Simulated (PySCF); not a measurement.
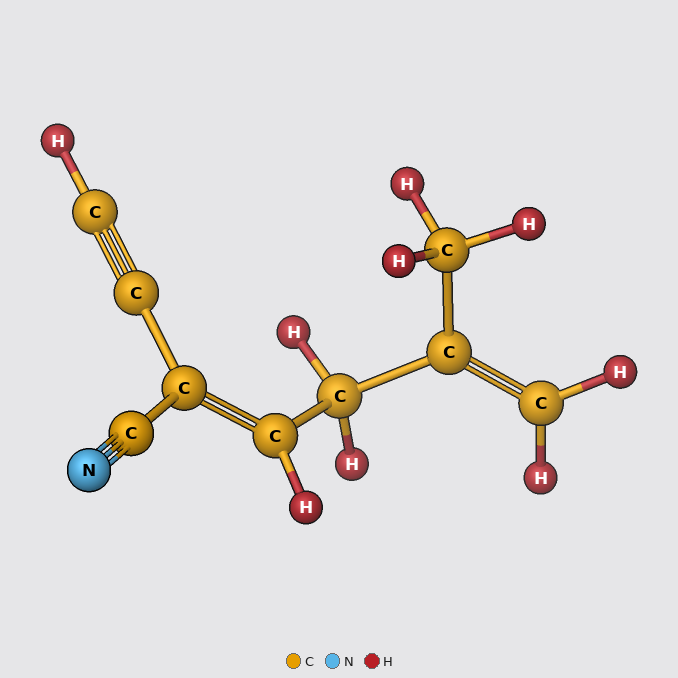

Rendered structure (ball-and-stick style). Multiple sticks mark multiple bonds (one Kekulé form).

Describe the molecule.

It has 19 atoms: 9 carbon, 9 hydrogen and 1 nitrogen (C9H9N). As SMILES it reads `C#C/C(C#N)=C\CC(=C)C`. It has no ring. Among its groups: nitrile, alkene, alkyne. This geometry has C1 symmetry. Coordination: 3 C linear; 4 C trigonal planar; 2 C tetrahedral.

More results for the same structure follow; atom numbers are the same in all pictures, views and colours differ. Computed geometry: PBE0-D3(BJ)/def2-SVP optimisation. No frequency run is at hand to confirm it as a minimum.

### Geometry

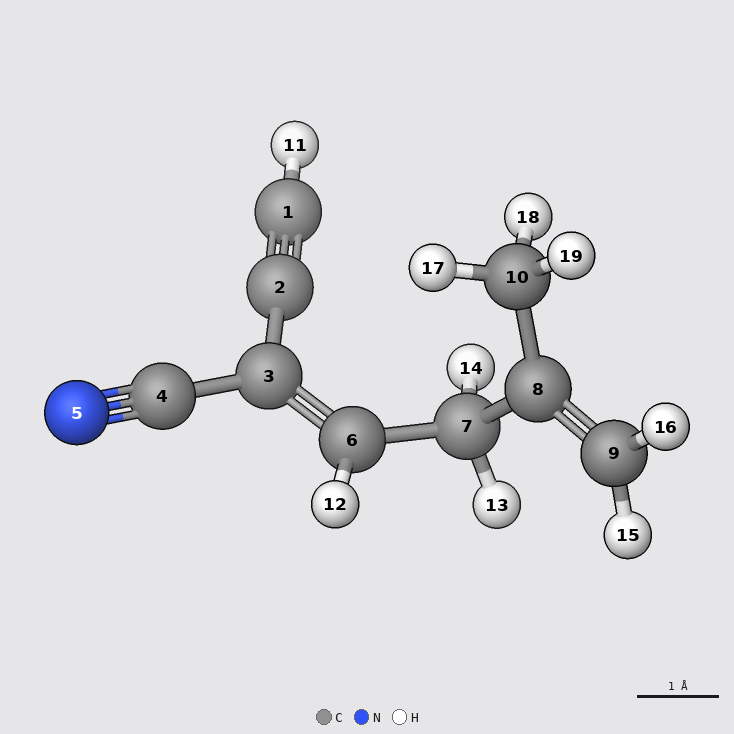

The atoms are numbered. No frequency run is at hand to confirm it as a minimum.

Give the bond lengths. Leave out bonds to hydrogen.

```tsv
bond	length (Å)	order
C1–C2	1.212	triple
C2–C3	1.430	single
C3–C4	1.438	single
C3–C6	1.355	double
C4–N5	1.159	triple
C6–C7	1.490	single
C7–C8	1.516	single
C8–C9	1.337	double
C8–C10	1.498	single
```

### Electronic properties

No frequency run is at hand to confirm it as a minimum. Method: PBE0/pcSseg-1 in acetonitrile (IEF-PCM) (PySCF 2.14.0).

What is the LUMO energy (Kohn–Sham orbital)?

Answer. −1.95 eV.

Give the dipole moment at this level.

Answer. 5.82 D.

Give the HOMO energy (Kohn–Sham orbital) at this level.

Answer. −7.36 eV.

### Quadrupole coupling

No frequency run is at hand to confirm it as a minimum. Electric field gradients from the ground-state density, PBE0/pcSseg-1 in acetonitrile (IEF-PCM) (PySCF 2.14.0), non-relativistic apart from any core potentials.

Give the largest field-gradient component, the quadrupole coupling constant and the asymmetry for 14N at N5 (Q = 20.44 mb), 2H at H11 (Q = 2.86 mb), 2H at H12 (Q = 2.86 mb), 2H at H13 (Q = 2.86 mb), 2H at H14 (Q = 2.86 mb).

```json
{"atom": "N5", "V_zz (a.u.)": "−0.856", "e²qQ/h (MHz)": "−4.11", "η": "0.17"}
{"atom": "H11", "V_zz (a.u.)": "0.334", "e²qQ/h (MHz)": "0.224", "η": "0.01"}
{"atom": "H12", "V_zz (a.u.)": "0.288", "e²qQ/h (MHz)": "0.194", "η": "0.05"}
{"atom": "H13", "V_zz (a.u.)": "0.281", "e²qQ/h (MHz)": "0.189", "η": "0.02"}
{"atom": "H14", "V_zz (a.u.)": "0.278", "e²qQ/h (MHz)": "0.187", "η": "0.02"}
```

### NMR shielding

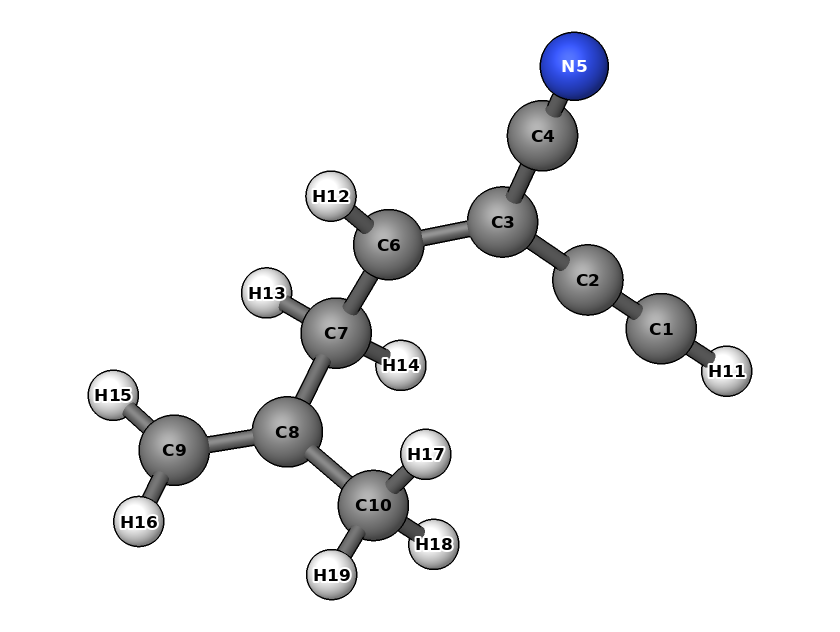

No frequency run is at hand to confirm it as a minimum. Properties computed with GIAO PBE0/pcSseg-1 NMR shielding, non-relativistic, IEF-PCM benzene (PySCF 2.14.0). Principal shieldings σ11 ≤ σ22 ≤ σ33, span Ω = σ33 − σ11, skew κ = 3(σiso − σ22)/Ω.

Give the shielding tensors of the N atoms.

| atom | σ11 | σ22 | σ33 | σiso | Ω | κ |
| --- | --- | --- | --- | --- | --- | --- |
| N5 | −193.3 | −172.6 | 244.6 | −40.4 | 437.8 | 0.91 |

Shieldings and span in ppm.

Wall times with 19 atoms in the input: PBE0/pcSseg-1 NMR shielding (2 runs), 64 to 69 s each; PBE0-D3(BJ)/def2-SVP geometry optimisation, 3.7 min. They ran on one thread (processor not recorded). The times give a sense of scale, and aren't a controlled comparison.
